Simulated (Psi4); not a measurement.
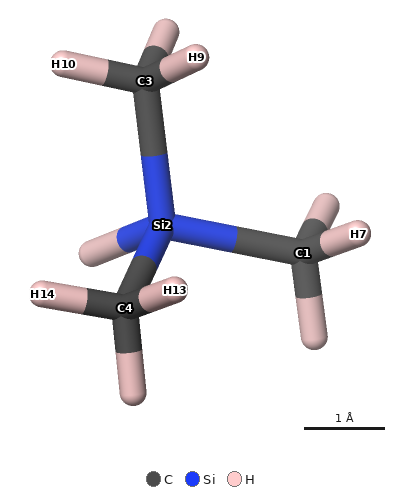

Fig. 1: The structure as given in the input (stick view, seen at a tilt; atoms are numbered from 1 in the order of the input). Bond lengths as drawn: C–H 1.09 Å, C–Si 1.87 Å and H–Si 1.49 Å.

Single-point calculation, with input and output: C$_{3}$H$_{10}$Si (charge +1)

- system: C$_{3}$H$_{10}$Si, charge +1, multiplicity 2
- method: PBE0/cc-pVTZ, UKS (Psi4 1.11)

The geometry is that of the parent species in another charge or spin state. The geometry comes from this level: PBE0-D4/def2-TZVP.

Input (calc.in)
```
memory 1600 MB

molecule molecule1 {
  1 2
  C     -0.956800     1.082600    -1.038400
  Si    -0.338800    -0.014600     0.348900
  C      1.239400     0.684100     1.077800
  C     -0.051300    -1.756700    -0.277600
  H     -1.888100     0.697200    -1.460900
  H     -1.145900     2.098700    -0.683100
  H     -0.221600     1.141300    -1.845900
  H     -1.379500    -0.059300     1.420400
  H      2.029000     0.733500     0.322800
  H      1.601800     0.063500     1.901200
  H      1.081800     1.694100     1.464300
  H     -0.968800    -2.184000    -0.689800
  H      0.706900    -1.767300    -1.065700
  H      0.291900    -2.413100     0.526000
  symmetry c1
}

set globals {
  reference            uks
  puream               true
  scf_type             df
  dft_radial_points    99
  dft_spherical_points 590
  maxiter              100
}

result, w = energy("pbe0/cc-pVTZ", return_wfn=True)
```

Hardware: 1 thread of Intel Xeon @ 2.50GHz (Skylake/Cascade Lake), 12 GiB of memory available, shared host.

Launch command:
```bash
psi4 -n 1 calc.in calc.out
```

Log
```
Psi4 1.11 release

   => Loading Basis Set <=

    Name: CC-PVTZ
    Role: ORBITAL
    Keyword: BASIS

         ---------------------------------------------------------
                                   SCF
                              UKS Reference
                        1 Threads,   1525 MiB Core
         ---------------------------------------------------------

  ==> Geometry <==

    Molecular point group: c1
    Full point group: C1

    Geometry (in Angstrom), charge = 1, multiplicity = 2:

       Center              X                  Y                   Z               Mass
    ------------   -----------------  -----------------  -----------------  -----------------
         C           -0.867749621635     1.086432644041    -1.130104371323    12.000000000000
         SI          -0.249749621635    -0.010767355959     0.257195628677    27.976926534650
         C            1.328450378365     0.687932644041     0.986095628677    12.000000000000
         C            0.037750378365    -1.752867355959    -0.369304371323    12.000000000000
         H           -1.799049621635     0.701032644041    -1.552604371323     1.007825032230
         H           -1.056849621635     2.102532644041    -0.774804371323     1.007825032230
         H           -0.132549621635     1.145132644041    -1.937604371323     1.007825032230
         H           -1.290449621635    -0.055467355959     1.328695628677     1.007825032230
         H            2.118050378365     0.737332644041     0.231095628677     1.007825032230
         H            1.690850378365     0.067332644041     1.809495628677     1.007825032230
         H            1.170850378365     1.697932644041     1.372595628677     1.007825032230
         H           -0.879749621635    -2.180167355959    -0.781504371323     1.007825032230
         H            0.795950378365    -1.763467355959    -1.157404371323     1.007825032230
         H            0.380950378365    -2.409267355959     0.434295628677     1.007825032230

  Running in c1 symmetry.

  Rotational constants: A =      0.17776  B =      0.17776  C =      0.10499 [cm^-1]
  Rotational constants: A =   5328.98447  B =   5328.96728  C =   3147.46440 [MHz]
  Nuclear repulsion =  175.332631854346999

  Charge       = 1
  Multiplicity = 2
  Electrons    = 41
  Nalpha       = 21
  Nbeta        = 20

  ==> Algorithm <==

  SCF Algorithm Type is DF.
  DIIS enabled.
  MOM disabled.
  Fractional occupation disabled.
  Guess Type is SAD.
  Energy threshold   = 1.00e-06
  Density threshold  = 1.00e-06
  Integral threshold = 1.00e-12

  ==> Primary Basis <==

  Basis Set: CC-PVTZ
    Blend: CC-PVTZ
    Number of shells: 102
    Number of basis functions: 264
    Number of Cartesian functions: 294
    Spherical Harmonics?: true
    Max angular momentum: 3

  ==> DFT Potential <==

   => LibXC <=

    Version 7.1.2

   => Composite Functional: PBE0 <=

    PBE0 Hyb-GGA Exchange-Correlation Functional

    Deriv               =              1
    GGA                 =           TRUE
    Meta                =          FALSE

    Exchange Hybrid     =           TRUE
    MP2 Hybrid          =          FALSE

   => Exchange Functionals <=

    0.7500   Perdew, Burke & Ernzerhof

   => Exact (HF) Exchange <=

    0.2500               HF

   => Correlation Functionals <=

    1.0000   Perdew, Burke & Ernzerhof

   => LibXC Density Thresholds  <==

    XC_HYB_GGA_XC_PBEH:  1.00E-15

   => Molecular Quadrature <=

    Radial Scheme          =       TREUTLER
    Pruning Scheme         =           NONE
    Nuclear Scheme         =       TREUTLER

    Blocking Scheme        =         OCTREE
    BS radius alpha        =              1
    Pruning alpha          =              1
    Radial Points          =             99
    Spherical Points       =            590
    Total Points           =         768098
    Total Blocks           =           5338
    Max Points             =            256
    Max Functions          =            264
    Weights Tolerance      =       1.00E-15

   => Loading Basis Set <=

    Name: (CC-PVTZ AUX)
    Role: JKFIT
    Keyword: DF_BASIS_SCF

  ==> Integral Setup <==

  DFHelper Memory: AOs need 0.345 GiB; user supplied 0.345 GiB.
  SCF_SUBTYPE=INCORE selected. In-core MEM_DF algorithm will be used.
  Using in-core AOs.

  ==> MemDFJK: Density-Fitted J/K Matrices <==

    J tasked:                   Yes
    K tasked:                   Yes
    wK tasked:                   No
    Memory [MiB]:               352
    Algorithm:                 Core
    Schwarz Cutoff:           1E-12
    Mask sparsity (%):       4.3589
    Fitting Condition:        1E-10

   => Auxiliary Basis Set <=

  Basis Set: (CC-PVTZ AUX)
    Blend: CC-PVTZ-JKFIT
    Number of shells: 212
    Number of basis functions: 658
    Number of Cartesian functions: 783
    Spherical Harmonics?: true
    Max angular momentum: 4

  Cached 16.7% of DFT collocation blocks in 0.677 [GiB].

  Minimum eigenvalue in the overlap matrix is 7.5138620255E-04.
  Reciprocal condition number of the overlap matrix is 1.0038216236E-04.
    Using symmetric orthogonalization.

  ==> Pre-Iterations <==

  SCF Guess: Superposition of Atomic Densities via on-the-fly atomic UHF (no occupation information).

   -------------------------
    Irrep   Nso     Nmo
   -------------------------
     A        264     264
   -------------------------
    Total     264     264
   -------------------------

  ==> Iterations <==

                           Total Energy        Delta E     RMS |[F,P]|

   @DF-UKS iter SAD:  -408.84417147152999   -4.08844e+02   0.00000e+00
   @DF-UKS iter   1:  -408.70446505004458    1.39706e-01   3.99549e-03 ADIIS/DIIS
   @DF-UKS iter   2:  -408.38381900516748    3.20646e-01   4.54324e-03 ADIIS/DIIS
   @DF-UKS iter   3:  -409.21037806988971   -8.26559e-01   7.33160e-04 ADIIS/DIIS
   @DF-UKS iter   4:  -409.23813822298342   -2.77602e-02   3.54150e-04 ADIIS/DIIS
   @DF-UKS iter   5:  -409.24224405978418   -4.10584e-03   1.65104e-04 ADIIS/DIIS
   @DF-UKS iter   6:  -409.24328242237289   -1.03836e-03   4.99447e-05 DIIS
   @DF-UKS iter   7:  -409.24341135153662   -1.28929e-04   1.58755e-05 DIIS
   @DF-UKS iter   8:  -409.24343234541089   -2.09939e-05   8.07049e-06 DIIS
   @DF-UKS iter   9:  -409.24344007801466   -7.73260e-06   6.66740e-06 DIIS
   @DF-UKS iter  10:  -409.24344784716368   -7.76915e-06   7.28516e-06 DIIS
   @DF-UKS iter  11:  -409.24343826482732    9.58234e-06   6.13483e-06 DIIS
   @DF-UKS iter  12:  -409.24341920634453    1.90585e-05   3.22800e-06 DIIS
   @DF-UKS iter  13:  -409.24341619421392    3.01213e-06   1.24027e-06 DIIS
   @DF-UKS iter  14:  -409.24341632047123   -1.26257e-07   9.34869e-07 DIIS
  Energy and wave function converged.

  ==> Post-Iterations <==

   Electrons on quadrature grid:
      Nalpha   =   20.9999984091 ; deviation = -1.591e-06
      Nbeta    =   19.9999984747 ; deviation = -1.525e-06
      Ntotal   =   40.9999968839 ; deviation = -3.116e-06

   @Spin Contamination Metric:   6.808666691E-03
   @S^2 Expected:                7.500000000E-01
   @S^2 Observed:                7.568086667E-01
   @S   Expected:                5.000000000E-01
   @S   Observed:                5.000000000E-01

    Orbital Energies [Eh]
    ---------------------

    Alpha Occupied:

       1A    -66.493313     2A    -10.407537     3A    -10.407493
       4A    -10.407193     5A     -5.560822     6A     -3.899887
       7A     -3.892236     8A     -3.892226     9A     -0.948767
      10A     -0.903047    11A     -0.902849    12A     -0.760557
      13A     -0.640261    14A     -0.617704    15A     -0.617593
      16A     -0.606425    17A     -0.606289    18A     -0.592106
      19A     -0.585996    20A     -0.527095    21A     -0.526891

    Alpha Virtual:

      22A     -0.137185    23A     -0.137159    24A     -0.133539
      25A     -0.115717    26A     -0.064030    27A     -0.063956
      28A     -0.063930    29A     -0.062647    30A     -0.048347
      31A     -0.048294    32A     -0.028378    33A     -0.028334
      34A      0.002306    35A      0.043232    36A      0.044918
      37A      0.044942    38A      0.087325    39A      0.087971
      40A      0.088000    41A      0.135368    42A      0.141972
      43A      0.141999    44A      0.181794    45A      0.181870
      46A      0.196292    47A      0.196329    48A      0.215896
      49A      0.221141    50A      0.275710    51A      0.291218
      52A      0.291244    53A      0.296192    54A      0.303916
      55A      0.316919    56A      0.323327    57A      0.323360
      58A      0.345145    59A      0.345236    60A      0.399041
      61A      0.412062    62A      0.412109    63A      0.447116
      64A      0.457184    65A      0.457264    66A      0.469696
      67A      0.539749    68A      0.539800    69A      0.621473
      70A      0.621517    71A      0.679939    72A      0.680003
      73A      0.697042    74A      0.705019    75A      0.717837
      76A      0.717896    77A      0.728931    78A      0.773104
      79A      0.773106    80A      0.819498    81A      0.822424
      82A      0.822442    83A      0.837897    84A      0.850247
      85A      0.850283    86A      0.928602    87A      0.928702
      88A      0.951597    89A      0.967546    90A      0.967601
      91A      0.976723    92A      0.994513    93A      1.027249
      94A      1.027357    95A      1.095973    96A      1.096028
      97A      1.100270    98A      1.103252    99A      1.103316
     100A      1.128355   101A      1.128395   102A      1.137170
     103A      1.144156   104A      1.181268   105A      1.181281
     106A      1.187442   107A      1.222077   108A      1.246139
     109A      1.299610   110A      1.299661   111A      1.313562
     112A      1.313647   113A      1.326071   114A      1.366849
     115A      1.366893   116A      1.381043   117A      1.381089
     118A      1.393152   119A      1.447552   120A      1.447589
     121A      1.447926   122A      1.449949   123A      1.978196
     124A      1.978232   125A      2.071899   126A      2.083125
     127A      2.121630   128A      2.121743   129A      2.210520
     130A      2.210585   131A      2.216442   132A      2.241575
     133A      2.268379   134A      2.335848   135A      2.335923
     136A      2.509040   137A      2.509065   138A      2.513582
     139A      2.575262   140A      2.575383   141A      2.601859
     142A      2.614642   143A      2.621410   144A      2.621518
     145A      2.628605   146A      2.640978   147A      2.641031
     148A      2.717566   149A      2.718272   150A      2.718339
     151A      2.803695   152A      2.803833   153A      2.805141
     154A      2.832303   155A      2.832411   156A      2.845573
     157A      2.880266   158A      2.906490   159A      2.906616
     160A      2.909751   161A      2.909788   162A      2.948280
     163A      2.966540   164A      2.969583   165A      2.969638
     166A      3.009059   167A      3.105485   168A      3.105501
     169A      3.143235   170A      3.143313   171A      3.152299
     172A      3.169377   173A      3.169439   174A      3.193413
     175A      3.232560   176A      3.240794   177A      3.240882
     178A      3.251855   179A      3.273856   180A      3.273947
     181A      3.303029   182A      3.303079   183A      3.319555
     184A      3.339904   185A      3.339980   186A      3.379608
     187A      3.379634   188A      3.383254   189A      3.425681
     190A      3.425769   191A      3.515532   192A      3.515583
     193A      3.522291   194A      3.557888   195A      3.557897
     196A      3.626299   197A      3.662278   198A      3.662325
     199A      3.670364   200A      3.697744   201A      3.713097
     202A      3.713244   203A      3.760097   204A      3.785777
     205A      3.785873   206A      3.841850   207A      3.850155
     208A      3.850310   209A      3.881503   210A      3.881533
     211A      3.901461   212A      3.919720   213A      3.919817
     214A      3.927785   215A      3.953050   216A      3.956634
     217A      3.956710   218A      3.984014   219A      3.992589
     220A      3.992685   221A      4.058432   222A      4.106114
     223A      4.106248   224A      4.125365   225A      4.347004
     226A      4.350271   227A      4.350381   228A      4.505086
     229A      4.523838   230A      4.523954   231A      4.564529
     232A      4.564614   233A      4.568990   234A      4.715861
     235A      4.742094   236A      4.742221   237A      4.873737
     238A      4.889690   239A      4.889792   240A      4.908725
     241A      4.908803   242A      4.924061   243A      4.924087
     244A      4.938721   245A      4.945719   246A      4.986853
     247A      5.063031   248A      5.063104   249A      5.082194
     250A      5.082230   251A      5.172153   252A      5.174614
     253A      5.174714   254A      5.179837   255A      5.300109
     256A      5.674269   257A      5.674352   258A      5.707921
     259A      5.708007   260A      5.710294   261A      5.716212
     262A     12.397398   263A     12.496393   264A     12.496655

    Beta Occupied:

       1A    -66.492540     2A    -10.406004     3A    -10.405964
       4A    -10.405686     5A     -5.560004     6A     -3.895987
       7A     -3.892014     8A     -3.892002     9A     -0.938433
      10A     -0.895945    11A     -0.895801    12A     -0.704739
      13A     -0.628044    14A     -0.614936    15A     -0.614788
      16A     -0.595107    17A     -0.594941    18A     -0.585030
      19A     -0.516699    20A     -0.516641

    Beta Virtual:

      21A     -0.471858    22A     -0.129503    23A     -0.129500
      24A     -0.122828    25A     -0.095199    26A     -0.061569
      27A     -0.061504    28A     -0.060727    29A     -0.048436
      30A     -0.045641    31A     -0.045597    32A     -0.024539
      33A     -0.024505    34A      0.002707    35A      0.046856
      36A      0.046869    37A      0.063979    38A      0.090445
      39A      0.090468    40A      0.094040    41A      0.146187
      42A      0.146217    43A      0.149569    44A      0.185272
      45A      0.185349    46A      0.201590    47A      0.201627
      48A      0.223245    49A      0.227971    50A      0.279562
      51A      0.295338    52A      0.295361    53A      0.300366
      54A      0.305147    55A      0.321412    56A      0.327173
      57A      0.327183    58A      0.347926    59A      0.347999
      60A      0.418068    61A      0.418109    62A      0.423044
      63A      0.449991    64A      0.467020    65A      0.467070
      66A      0.470491    67A      0.544795    68A      0.544846
      69A      0.625267    70A      0.625308    71A      0.692756
      72A      0.692820    73A      0.706193    74A      0.721735
      75A      0.728609    76A      0.728639    77A      0.730304
      78A      0.776922    79A      0.776936    80A      0.824302
      81A      0.825555    82A      0.825575    83A      0.838526
      84A      0.853645    85A      0.853675    86A      0.933546
      87A      0.933646    88A      0.958314    89A      0.971371
      90A      0.971429    91A      0.979007    92A      0.999849
      93A      1.030884    94A      1.030972    95A      1.099620
      96A      1.099648    97A      1.107641    98A      1.107697
      99A      1.116666   100A      1.139051   101A      1.139093
     102A      1.141709   103A      1.145192   104A      1.184012
     105A      1.184029   106A      1.189345   107A      1.223296
     108A      1.266439   109A      1.309034   110A      1.309091
     111A      1.315431   112A      1.315493   113A      1.331860
     114A      1.372207   115A      1.372252   116A      1.385892
     117A      1.385923   118A      1.401094   119A      1.449007
     120A      1.451586   121A      1.451626   122A      1.457980
     123A      1.983088   124A      1.983126   125A      2.080095
     126A      2.124590   127A      2.124672   128A      2.131757
     129A      2.213904   130A      2.213968   131A      2.217318
     132A      2.253872   133A      2.285865   134A      2.340776
     135A      2.340832   136A      2.513859   137A      2.513890
     138A      2.519107   139A      2.580094   140A      2.580206
     141A      2.609356   142A      2.616392   143A      2.624137
     144A      2.624252   145A      2.630537   146A      2.644631
     147A      2.644672   148A      2.731773   149A      2.733357
     150A      2.733419   151A      2.808515   152A      2.810566
     153A      2.810700   154A      2.836395   155A      2.836490
     156A      2.846379   157A      2.891500   158A      2.911620
     159A      2.911682   160A      2.919832   161A      2.919891
     162A      2.951228   163A      2.975171   164A      2.975224
     165A      2.976612   166A      3.019071   167A      3.141100
     168A      3.141155   169A      3.151628   170A      3.151634
     171A      3.155288   172A      3.183062   173A      3.183107
     174A      3.198867   175A      3.236843   176A      3.258438
     177A      3.261640   178A      3.261702   179A      3.279038
     180A      3.279101   181A      3.315037   182A      3.315040
     183A      3.320087   184A      3.354647   185A      3.354753
     186A      3.390298   187A      3.399194   188A      3.399206
     189A      3.440326   190A      3.440387   191A      3.524235
     192A      3.532098   193A      3.532152   194A      3.565347
     195A      3.565354   196A      3.630282   197A      3.675051
     198A      3.675103   199A      3.678995   200A      3.717449
     201A      3.717585   202A      3.746683   203A      3.777787
     204A      3.801480   205A      3.801561   206A      3.845547
     207A      3.860007   208A      3.860149   209A      3.910880
     210A      3.910932   211A      3.913348   212A      3.927061
     213A      3.927113   214A      3.932103   215A      3.955367
     216A      3.973830   217A      3.973914   218A      3.995548
     219A      4.005556   220A      4.005633   221A      4.067328
     222A      4.109448   223A      4.109576   224A      4.134293
     225A      4.353759   226A      4.353857   227A      4.392902
     228A      4.506909   229A      4.527790   230A      4.527898
     231A      4.566974   232A      4.567049   233A      4.573731
     234A      4.720351   235A      4.746045   236A      4.746150
     237A      4.876196   238A      4.892455   239A      4.892552
     240A      4.912621   241A      4.912674   242A      4.927397
     243A      4.927423   244A      4.945232   245A      4.947271
     246A      4.991403   247A      5.066629   248A      5.066693
     249A      5.085163   250A      5.085209   251A      5.175853
     252A      5.177614   253A      5.177712   254A      5.182934
     255A      5.314008   256A      5.679449   257A      5.679504
     258A      5.709634   259A      5.709701   260A      5.716605
     261A      5.716928   262A     12.399517   263A     12.498505
     264A     12.498778

    Final Occupation by Irrep:
              A
    DOCC [    20 ]
    SOCC [     1 ]
    NA   [    21 ]
    NB   [    20 ]

  @DF-UKS Final Energy:  -409.24341632047123

   => Energetics <=

    Nuclear Repulsion Energy =            175.3326318543469995
    One-Electron Energy =                -900.5589656477824292
    Two-Electron Energy =                 346.5608683621369437
    DFT Exchange-Correlation Energy =     -30.5779508891727616
    Empirical Dispersion Energy =           0.0000000000000000
    VV10 Nonlocal Energy =                  0.0000000000000000
    Total Energy =                       -409.2434163204712263

  UHF NO Occupations:
  HONO-2 :   19  A 1.9997073
  HONO-1 :   20  A 1.9973579
  HONO-0 :   21  A 1.0000000
  LUNO+0 :   22  A 0.0026421
  LUNO+1 :   23  A 0.0002927
  LUNO+2 :   24  A 0.0002871
  LUNO+3 :   25  A 0.0000624

Computation Completed

Properties will be evaluated at   0.000000,   0.000000,   0.000000 [a0]

Properties computed using the SCF density matrix

 Multipole Moments:

 ------------------------------------------------------------------------------------
     Multipole            Electronic (a.u.)      Nuclear  (a.u.)        Total (a.u.)
 ------------------------------------------------------------------------------------

 L = 1.  Multiply by 2.5417464519 to convert [e a0] to [Debye]
 Dipole X            :         -1.2063474            0.9301532           -0.2761942
 Dipole Y            :         -0.0540599            0.0400075           -0.0140524
 Dipole Z            :          1.2473156           -0.9578712            0.2894445
 Magnitude           :                                                    0.4003234

 ------------------------------------------------------------------------------------

	total time  =        338 seconds =       5.63 minutes

    Psi4 run time: 0:05:37.54
```

Key numbers

| quantity | value |
| --- | --- |
| outcome | converged |
| total energy | −409.243416 hartree |
| basis functions | 264 |
| ⟨S²⟩ | 0.757 |
| wall time | 5.7 min |
| peak memory | 1.4 GiB |
